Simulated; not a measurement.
```xyz
5
charge -1, multiplicity 1
F    -0.1569   -0.5400    1.5233
Al    0.2995   -0.7104   -0.0939
F     0.8790   -2.2754   -0.3536
F    -1.0373   -0.4330   -1.0883
F     1.5130    0.4067   -0.4570
```

What structure does this define?

The species is AlF₄⁻. The point group is Td. Coordination: 1 Al tetrahedral.

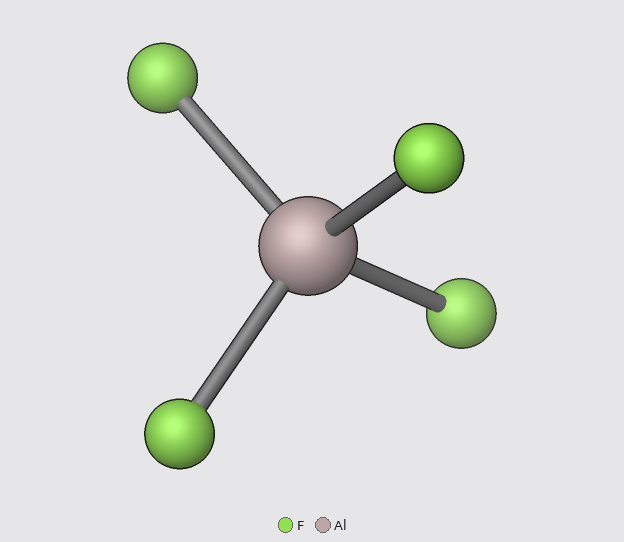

The picture comes from a calculation with the program.

The PBE-D4/def2-TZVPPD run behind this (5 atoms in its input) took 2 s (wall time) on 2 threads of AMD EPYC 7R13. The host was shared with other jobs. The program was a development build.
